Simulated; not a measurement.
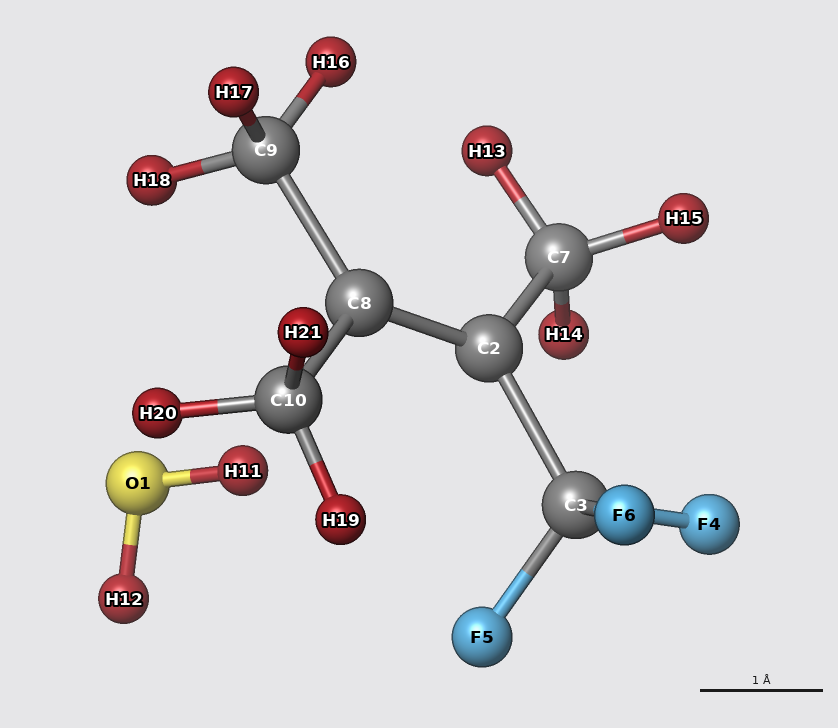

Numbered structure. Computed geometry: PBE0-D4/def2-TZVP optimisation. No frequency run is at hand to confirm it as a minimum.

**Describe the coordination of atom 8.**

C8 has 3 neighbours (C2 at 1.34, C9 at 1.50, C10 at 1.50 Å); the arrangement is trigonal planar.

**What is the geometry at C10?**

C10 has 4 neighbours (C8 at 1.50, H19 at 1.09, H20 at 1.09, H21 at 1.09 Å); the arrangement is tetrahedral.

**How are the neighbours of atom 9 arranged?**

C9 has 4 neighbours (C8 at 1.50, H16 at 1.09, H17 at 1.09, H18 at 1.10 Å); the arrangement is tetrahedral.

**How are the neighbours of atom 3 arranged?**

C3 has 4 neighbours (C2 at 1.51, F4 at 1.34, F5 at 1.35, F6 at 1.34 Å); the arrangement is tetrahedral.

**What is the dihedral angle C3–C2–C8–C9?**

179° in size, that is anti.

Timing: the PBE0-D4/def2-TZVP run behind this (21 atoms in its input) took 5.3 min on one NVIDIA H100 GPU, with 4 threads (processor not recorded). The GPU was shared, so the time is rough. The program was a development build.
